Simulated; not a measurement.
# Geometry relaxation of ZrSe₂ (part 1 of 2)

System: ZrSe₂ (slab, 3 atoms in the cell).
Method: DFT PBE+D3(BJ), scalar-relativistic, plane waves, PAW, PAW set soft_1, no spin polarisation.

Figures and captions count atoms from 1; the log counts them from 0 in places.

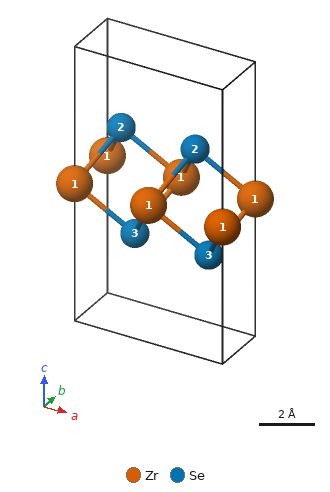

The starting structure (ball-and-stick view of the 2 × 1 repeat of the cell, with the vacuum cut short, seen slightly off an axis; atoms are numbered from 1 in the order of the input). An atom can appear more than once, as a periodic image. Near neighbours in the periodic cell (some may lie outside the picture): Zr has 6 Se at 2.86 Å; Se has 3 Zr at 2.86 Å.

**Input file**
```yaml
crystal:
  lattice:
    - [3.991668, 0.0, 0.0]
    - [-1.995834, 3.4568858915, 0.0]
    - [0.0, 0.0, 32.0]
  atoms:
    - { symbol: Zr, position: [0.0, 0.0, 0.5] }
    - { symbol: Se, position: [0.3333333333, 0.6666666667, 0.5528996463] }
    - { symbol: Se, position: [0.6666666667, 0.3333333333, 0.4471003537] }
  periodic: [true, true, false]
basis:
  ecutwfc: 420
kpoints:
  mp_grid: { grid: [6, 6, 1] }
hamiltonian:
  xc: pbe
  pseudopotentials: { kind: paw, paw: { folder: soft_1 } }
  dispersion: d3bj
scf:
  occupations: { method: gaussian, width: 0.1 }
output:
  forces: true
  stress: true
  eigenvalues: true
relax:
  adjacent_minimum: "off"
  f_tol: 0.05
  max_steps: 80
  cell: { stress_2d_tol: 0.02 }
```

Command:
```bash
dft run input.yaml --threads 1 --pin off --max-ram 3072MiB --backend cpu --events-out ev --progress --plain --runs-dir out
```

**Output**
```
Engine: dft, aarch64-unknown-linux-gnu
Pseudopotentials: kind: paw
Pseudopotential: Zr, paw, valence charge 12, recommended cutoff 420 eV (normal), [file]
Pseudopotential: Se, paw, valence charge 16, recommended cutoff 420 eV (normal), [file]
Functional definition: PBE
  parameter kappa = 0.804
  parameter beta = 0.06672455060314922
  exchange = pbe_x(kappa = kappa, mu = beta*pi^2/3)
  correlation = pbe_c(beta = beta)
Crystal: 3 atoms, lattice volume = 441.560 Å³
Basis set: ecut = 420 eV, 8711 PW (Γ), exchange–correlation on 54×54×432 points (8 copies of the dense FFT grid, shifted against one another)
Bands: 27, of which v1, the nominal top of the filled ones, is band 22 counted from 1 (21 counted from 0)
Symmetry: 12 space group operations
Space group: P-3m1 (ITA 164), of the structure as read, at distance tolerance 7.6e-5 Å
k-points: 7 of 36
Non-local potential: Zr, projectors of the file, l = 0: 3, l = 1: 2, l = 2: 2, l = 3: 1
Non-local potential: Se, projectors of the file, l = 0: 2, l = 1: 2, l = 2: 3, l = 3: 1
PAW form: soft (Blöchl's): semilocal exchange-correlation on the pseudo side does not see the compensation charge
PAW one-centre angular grid: Zr, 590 points (default); XC on 64 Gauss nodes
PAW one-centre angular grid: Se, 590 points (default); XC on 64 Gauss nodes
Initial density: superposition of atomic densities (neutral atoms: chi_scale 0, normalization atom)
Initial wavefunctions: pseudopotential atomic-orbital guess
Functional: x = pbe(κ = 0.804, μ = 0.2195149727645171), c = pbe(β = 0.06672455060314922)
SCF iter   1: F=—  HF=-15127.048039 eV  |F-HF|=—  |Δ(HF+E_count)|=         —  Δρ=1.82e-2  dr2=3.01e0  ethr=3.10e-3  ⟨swp⟩=11.9  Hψ=1054  notcnv=0
preconditioner: auto → Resta (q_TF=auto, 1.858 Å⁻¹)  ε∞=1.8  [insulator: Δε(μ)=1.454 eV  Ē_g=7.784 eV  σ=0.100 eV  W_gap=1.00  n_scr=36 (ndim 8)  ℏωp=7.1 eV  f_vac=0.773  D(μ)=0.00/eV (n_scr^D=0)  ε∞_Penn≈1.8  vacuum switching on, ρ_ref=4.4e-3 e/Å³]
SCF iter   2: F=—  HF=-15126.603312 eV  |F-HF|=—  |Δ(HF+E_count)|=   4.45e-1  Δρ=1.17e-2  dr2=1.99e0  ethr=3.10e-3  ⟨swp⟩=4.7  Hψ=447  notcnv=0  defer=7
preconditioner: auto → LDOS  [metal: Δε(μ)=0.095 eV  Ē_g=6.552 eV  σ=0.100 eV  W_gap=0.49  n_scr=36 (ndim 8)  ℏωp=7.1 eV  f_vac=0.775  D(μ)=1.27/eV (n_scr^D=6)  β→1.0]
SCF iter   3: F=—  HF=-15126.384440 eV  |F-HF|=—  |Δ(HF+E_count)|=   2.19e-1  Δρ=4.89e-3  dr2=3.25e-1  ethr=3.10e-3  ⟨swp⟩=3.0  Hψ=277  notcnv=0  defer=7
SCF iter   4: F=—  HF=-15126.344490 eV  |F-HF|=—  |Δ(HF+E_count)|=   3.99e-2  Δρ=1.56e-3  dr2=1.63e-2  ethr=7.39e-4  ⟨swp⟩=2.4  Hψ=322  notcnv=0  defer=6
SCF iter   5: F=—  HF=-15126.344599 eV  |F-HF|=—  |Δ(HF+E_count)|=   1.08e-4  Δρ=2.97e-4  dr2=3.93e-4  ethr=3.71e-5  ⟨swp⟩=3.1  Hψ=338  notcnv=0  defer=6
SCF iter   6: F=—  HF=-15126.344667 eV  |F-HF|=—  |Δ(HF+E_count)|=   6.88e-5  Δρ=8.86e-5  dr2=3.43e-5  ethr=8.94e-7  ⟨swp⟩=3.0  Hψ=376  notcnv=0  defer=6
SCF iter   7: F=—  HF=-15126.344735 eV  |F-HF|=—  |Δ(HF+E_count)|=   6.76e-5  Δρ=1.84e-5  dr2=1.51e-6  ethr=7.80e-8  ⟨swp⟩=2.3  Hψ=340  notcnv=0  defer=6
SCF iter   8: F=—  HF=-15126.344737 eV  |F-HF|=—  |Δ(HF+E_count)|=   2.21e-6  Δρ=5.85e-6  dr2=2.67e-7  ethr=3.44e-9  ⟨swp⟩=3.1  Hψ=398  notcnv=0  defer=6
iter 9 did not close the SCF: its close was put off until two iterations running show no level that it waits for move by more than its bar (scf_convergence_deferred on its scf_iter line)
SCF iter   9: F=-15126.344737 eV  HF=-15126.344737 eV  |F-HF|=1.10e-8  |Δ(HF+E_count)|=  4.15e-10  Δρ=1.22e-6  dr2=9.91e-9  ethr=2.27e-10  ⟨swp⟩=14.7  Hψ=1043  notcnv=0
iter 10 did not close the SCF: its close was put off until two iterations running show no level that it waits for move by more than its bar (scf_convergence_deferred on its scf_iter line)
SCF iter  10: F=-15126.344737 eV  HF=-15126.344737 eV  |F-HF|=4.13e-10  |Δ(HF+E_count)|=   1.51e-8  Δρ=1.65e-7  dr2=1.90e-10  ethr=2.25e-11  ⟨swp⟩=2.4  Hψ=575  notcnv=0
SCF iter  11: F=-15126.344737 eV  HF=-15126.344737 eV  |F-HF|=1.02e-10  |Δ(HF+E_count)|=  5.88e-10  Δρ=3.53e-8  dr2=1.49e-11  ethr=1.00e-12  ⟨swp⟩=1.6  Hψ=568  notcnv=0
SCF 1 converged in 11 iterations: F = -15126.344737 eV  dr2 = 1.49e-11
  greatest PAW one-centre occupation: 1.000 electrons in one spin orbital (limit 2), on the Se atom at site 2 (counted from 0), in its partial waves of l = 2
relax step   1: F+E_penalty+E_count = -15126.34473711 eV  Δ(F+E_penalty+E_count) = +0.000e0 eV  max|allowed force component| = 1.595e0 eV/Å  Δτ_max = 0.0000 Å  P = -6.752 N/m  Ω = 441.560 Å³  fix = [c, alpha, beta]  reactions: c -0.000 N/m  (11 SCF iters, dr2 threshold 1.00e-7 eV, accepted)
Crystal: 3 atoms, lattice volume = 430.548 Å³
Basis set: ecut = 420 eV, 8507 PW (Γ), exchange–correlation on 54×54×432 points (8 copies of the dense FFT grid, shifted against one another)
Initial density: handed on by an earlier stage of this run
Initial wavefunctions: those handed on with the density
iter 1 solved again at ethr=5.93e-4 eV; its pass at ethr=3.10e-3 eV (dr2=2.61e-1 eV) is discarded
SCF iter   1: F=—  HF=-15126.817759 eV  |F-HF|=—  |Δ(HF+E_count)|=         —  Δρ=4.10e-3  dr2=2.61e-1  ethr=5.93e-4  ⟨swp⟩=1.7  Hψ=1251  notcnv=0
preconditioner: auto → Resta (q_TF=auto, 1.866 Å⁻¹)  ε∞=1.9  [insulator: Δε(μ)=0.796 eV  Ē_g=7.378 eV  σ=0.100 eV  W_gap=1.00  n_scr=36 (ndim 8)  ℏωp=7.2 eV  f_vac=0.792  D(μ)=0.00/eV (n_scr^D=0)  ε∞_Penn≈1.9  vacuum switching on, ρ_ref=3.9e-3 e/Å³]
SCF iter   2: F=—  HF=-15126.785550 eV  |F-HF|=—  |Δ(HF+E_count)|=   3.22e-2  Δρ=2.86e-3  dr2=9.42e-2  ethr=5.93e-4  ⟨swp⟩=3.3  Hψ=343  notcnv=0
SCF iter   3: F=—  HF=-15126.767637 eV  |F-HF|=—  |Δ(HF+E_count)|=   1.79e-2  Δρ=1.00e-3  dr2=4.34e-3  ethr=2.14e-4  ⟨swp⟩=2.3  Hψ=295  notcnv=0  defer=2
SCF iter   4: F=—  HF=-15126.767049 eV  |F-HF|=—  |Δ(HF+E_count)|=   5.88e-4  Δρ=2.73e-4  dr2=2.88e-4  ethr=9.87e-6  ⟨swp⟩=3.3  Hψ=351  notcnv=0  defer=2
SCF iter   5: F=—  HF=-15126.767139 eV  |F-HF|=—  |Δ(HF+E_count)|=   8.98e-5  Δρ=9.57e-5  dr2=2.76e-5  ethr=6.56e-7  ⟨swp⟩=3.3  Hψ=365  notcnv=0  defer=2
SCF iter   6: F=—  HF=-15126.767147 eV  |F-HF|=—  |Δ(HF+E_count)|=   8.02e-6  Δρ=1.72e-5  dr2=1.21e-6  ethr=6.27e-8  ⟨swp⟩=3.0  Hψ=303  notcnv=0  defer=2
iter 7 did not close the SCF: its close was put off until two iterations running show no level that it waits for move by more than its bar (scf_convergence_deferred on its scf_iter line)
SCF iter   7: F=-15126.767148 eV  HF=-15126.767147 eV  |F-HF|=2.54e-7  |Δ(HF+E_count)|=   7.58e-7  Δρ=4.67e-6  dr2=6.36e-8  ethr=6.82e-10  ⟨swp⟩=13.0  Hψ=1086  notcnv=0
SCF iter   8: F=-15126.767148 eV  HF=-15126.767148 eV  |F-HF|=6.97e-9  |Δ(HF+E_count)|=   2.60e-7  Δρ=1.11e-6  dr2=7.48e-9  ethr=1.44e-10  ⟨swp⟩=3.6  Hψ=772  notcnv=0
SCF 2 converged in 8 iterations: F = -15126.767148 eV  dr2 = 7.48e-9
relax step   2: F+E_penalty+E_count = -15126.76714762 eV  Δ(F+E_penalty+E_count) = -4.224e-1 eV  max|allowed force component| = 7.190e-2 eV/Å  Δτ_max = 0.1950 Å  P = -3.002 N/m  Ω = 430.548 Å³  energy of the carried Pulay correction = +7.047e-5 eV  fix = [c, alpha, beta]  reactions: c -0.000 N/m  (8 SCF iters, dr2 threshold 3.00e-7 eV, accepted)
Crystal: 3 atoms, lattice volume = 404.179 Å³
Basis set: ecut = 420 eV, 7847 PW (Γ), exchange–correlation on 54×54×432 points (8 copies of the dense FFT grid, shifted against one another)
iter 1 solved again at ethr=4.80e-5 eV; its pass at ethr=3.10e-3 eV (dr2=2.11e-2 eV) is discarded
SCF iter   1: F=—  HF=-15126.883427 eV  |F-HF|=—  |Δ(HF+E_count)|=         —  Δρ=1.37e-3  dr2=2.25e-2  ethr=4.80e-5  ⟨swp⟩=3.0  Hψ=1380  notcnv=0
preconditioner: auto → Resta (q_TF=auto, 1.885 Å⁻¹)  ε∞=1.9  [insulator: Δε(μ)=0.600 eV  Ē_g=7.734 eV  σ=0.100 eV  W_gap=1.00  n_scr=18 (ndim 8)  ℏωp=7.4 eV  f_vac=0.786  D(μ)=0.00/eV (n_scr^D=0)  ε∞_Penn≈1.9  vacuum switching on, ρ_ref=4.3e-3 e/Å³]
SCF iter   2: F=—  HF=-15126.880376 eV  |F-HF|=—  |Δ(HF+E_count)|=   3.05e-3  Δρ=9.67e-4  dr2=8.55e-3  ethr=4.80e-5  ⟨swp⟩=2.9  Hψ=273  notcnv=0
SCF iter   3: F=—  HF=-15126.879124 eV  |F-HF|=—  |Δ(HF+E_count)|=   1.25e-3  Δρ=4.43e-4  dr2=1.19e-3  ethr=1.94e-5  ⟨swp⟩=2.6  Hψ=269  notcnv=0
SCF iter   4: F=—  HF=-15126.879014 eV  |F-HF|=—  |Δ(HF+E_count)|=   1.10e-4  Δρ=1.44e-4  dr2=9.53e-5  ethr=2.71e-6  ⟨swp⟩=3.1  Hψ=286  notcnv=0
SCF iter   5: F=—  HF=-15126.879103 eV  |F-HF|=—  |Δ(HF+E_count)|=   8.90e-5  Δρ=3.02e-5  dr2=3.68e-6  ethr=2.17e-7  ⟨swp⟩=3.9  Hψ=414  notcnv=0
iter 6 did not close the SCF: its close was put off until two iterations running show no level that it waits for move by more than its bar (scf_convergence_deferred on its scf_iter line)
SCF iter   6: F=-15126.879105 eV  HF=-15126.879104 eV  |F-HF|=2.29e-7  |Δ(HF+E_count)|=   1.28e-6  Δρ=6.73e-6  dr2=1.61e-7  ethr=6.82e-10  ⟨swp⟩=9.4  Hψ=1260  notcnv=0
iter 7 did not close the SCF: its close was put off until two iterations running show no level that it waits for move by more than its bar (scf_convergence_deferred on its scf_iter line)
SCF iter   7: F=-15126.879105 eV  HF=-15126.879105 eV  |F-HF|=2.44e-8  |Δ(HF+E_count)|=   2.35e-7  Δρ=1.52e-6  dr2=7.36e-9  ethr=3.66e-10  ⟨swp⟩=3.3  Hψ=764  notcnv=0
SCF iter   8: F=-15126.879105 eV  HF=-15126.879105 eV  |F-HF|=3.42e-10  |Δ(HF+E_count)|=   2.53e-8  Δρ=1.23e-7  dr2=3.63e-11  ethr=1.67e-11  ⟨swp⟩=2.3  Hψ=583  notcnv=0
SCF 3 converged in 8 iterations: F = -15126.879105 eV  dr2 = 3.63e-11
relax step   3: F+E_penalty+E_count = -15126.87910468 eV  Δ(F+E_penalty+E_count) = -1.120e-1 eV  max|allowed force component| = 1.593e-1 eV/Å  Δτ_max = 0.0493 Å  P = -0.786 N/m  Ω = 404.179 Å³  energy of the carried Pulay correction = +2.467e-4 eV  fix = [c, alpha, beta]  reactions: c -0.000 N/m  (8 SCF iters, dr2 threshold 3.00e-7 eV, accepted)
Crystal: 3 atoms, lattice volume = 389.926 Å³
Basis set: ecut = 420 eV, 7619 PW (Γ), exchange–correlation on 54×54×432 points (8 copies of the dense FFT grid, shifted against one another)
iter 1 solved again at ethr=9.42e-6 eV; its pass at ethr=3.10e-3 eV (dr2=4.15e-3 eV) is discarded
SCF iter   1: F=—  HF=-15126.894798 eV  |F-HF|=—  |Δ(HF+E_count)|=         —  Δρ=9.87e-4  dr2=4.44e-3  ethr=9.42e-6  ⟨swp⟩=3.1  Hψ=1390  notcnv=0
preconditioner: auto → Resta (q_TF=auto, 1.897 Å⁻¹)  ε∞=1.9  [insulator: Δε(μ)=0.345 eV  Ē_g=7.821 eV  σ=0.100 eV  W_gap=0.99  n_scr=18 (ndim 8)  ℏωp=7.5 eV  f_vac=0.783  D(μ)=0.08/eV (n_scr^D=0)  ε∞_Penn≈1.9  vacuum switching on, ρ_ref=4.4e-3 e/Å³]
SCF iter   2: F=—  HF=-15126.893993 eV  |F-HF|=—  |Δ(HF+E_count)|=   8.04e-4  Δρ=5.22e-4  dr2=1.23e-3  ethr=9.42e-6  ⟨swp⟩=2.0  Hψ=229  notcnv=0
SCF iter   3: F=—  HF=-15126.894081 eV  |F-HF|=—  |Δ(HF+E_count)|=   8.74e-5  Δρ=3.10e-4  dr2=1.46e-3  ethr=2.79e-6  ⟨swp⟩=2.7  Hψ=296  notcnv=0
SCF iter   4: F=—  HF=-15126.893848 eV  |F-HF|=—  |Δ(HF+E_count)|=   2.32e-4  Δρ=8.03e-5  dr2=2.68e-5  ethr=2.79e-6  ⟨swp⟩=2.1  Hψ=235  notcnv=0
SCF iter   5: F=—  HF=-15126.893924 eV  |F-HF|=—  |Δ(HF+E_count)|=   7.53e-5  Δρ=2.28e-5  dr2=1.50e-6  ethr=6.10e-8  ⟨swp⟩=3.9  Hψ=413  notcnv=0
SCF iter   6: F=-15126.893924 eV  HF=-15126.893924 eV  |F-HF|=5.99e-8  |Δ(HF+E_count)|=   2.78e-7  Δρ=4.36e-6  dr2=6.01e-8  ethr=6.82e-10  ⟨swp⟩=12.7  Hψ=1175  notcnv=0
the search or the solves at the SCF's close seem to have found levels that the self-consistency loop had missed (the run counts 1). By its estimate they hold under 1e-12 electrons; where the run keeps them, the occupations were computed again with them
SCF 4 converged in 6 iterations: F = -15126.893924 eV  dr2 = 6.01e-8
relax step   4: F+E_penalty+E_count = -15126.89392405 eV  Δ(F+E_penalty+E_count) = -1.482e-2 eV  max|allowed force component| = 6.945e-2 eV/Å  Δτ_max = 0.0534 Å  P = +0.121 N/m  Ω = 389.926 Å³  energy of the carried Pulay correction = +3.466e-4 eV  fix = [c, alpha, beta]  reactions: c +0.000 N/m  (6 SCF iters, dr2 threshold 3.00e-7 eV, accepted)
Crystal: 3 atoms, lattice volume = 392.590 Å³
Basis set: ecut = 420 eV, 7715 PW (Γ), exchange–correlation on 54×54×432 points (8 copies of the dense FFT grid, shifted against one another)
iter 1 solved again at ethr=6.97e-7 eV; its pass at ethr=3.10e-3 eV (dr2=3.07e-4 eV) is discarded
SCF iter   1: F=—  HF=-15126.895021 eV  |F-HF|=—  |Δ(HF+E_count)|=         —  Δρ=2.31e-4  dr2=2.09e-4  ethr=6.97e-7  ⟨swp⟩=4.1  Hψ=1216  notcnv=0
preconditioner: auto → Resta (q_TF=auto, 1.894 Å⁻¹)  ε∞=1.9  [insulator: Δε(μ)=0.399 eV  Ē_g=7.815 eV  σ=0.100 eV  W_gap=1.00  n_scr=18 (ndim 8)  ℏωp=7.5 eV  f_vac=0.785  D(μ)=0.03/eV (n_scr^D=0)  ε∞_Penn≈1.9  vacuum switching on, ρ_ref=4.4e-3 e/Å³]
SCF iter   2: F=—  HF=-15126.895067 eV  |F-HF|=—  |Δ(HF+E_count)|=   4.62e-5  Δρ=1.15e-4  dr2=5.55e-5  ethr=4.75e-7  ⟨swp⟩=2.1  Hψ=224  notcnv=0
SCF iter   3: F=—  HF=-15126.895072 eV  |F-HF|=—  |Δ(HF+E_count)|=   4.95e-6  Δρ=7.20e-5  dr2=6.52e-5  ethr=1.26e-7  ⟨swp⟩=3.9  Hψ=427  notcnv=0
SCF iter   4: F=—  HF=-15126.895061 eV  |F-HF|=—  |Δ(HF+E_count)|=   1.06e-5  Δρ=1.92e-5  dr2=1.62e-6  ethr=1.26e-7  ⟨swp⟩=2.4  Hψ=243  notcnv=0
SCF iter   5: F=-15126.895061 eV  HF=-15126.895061 eV  |F-HF|=2.37e-8  |Δ(HF+E_count)|=   6.89e-8  Δρ=3.86e-6  dr2=1.60e-7  ethr=6.82e-10  ⟨swp⟩=9.0  Hψ=1163  notcnv=0
SCF 5 converged in 5 iterations: F = -15126.895061 eV  dr2 = 1.60e-7
relax step   5: F+E_penalty+E_count = -15126.89506129 eV  Δ(F+E_penalty+E_count) = -1.137e-3 eV  max|allowed force component| = 5.802e-3 eV/Å  Δτ_max = 0.0131 Å  P = +0.004 N/m  Ω = 392.590 Å³  energy of the carried Pulay correction = +3.276e-4 eV  fix = [c, alpha, beta]  reactions: c +0.000 N/m  (5 SCF iters, dr2 threshold 3.00e-7 eV, accepted)
Initial wavefunctions: pseudopotential atomic-orbital guess (no wavefunctions were taken with the density)
iter 1 solved again at ethr=1.20e-6 eV; its pass at ethr=3.10e-3 eV (dr2=5.27e-4 eV) is discarded
```

Cost: a run of the PBE+D3(BJ) cell relaxation behind this (3 atoms in its input) took 21 s of wall time on one thread of Intel Xeon 6975P-C (Granite Rapids), with a peak memory of 0.63 GiB. The host was shared, so the time is rough. The program was a development build.
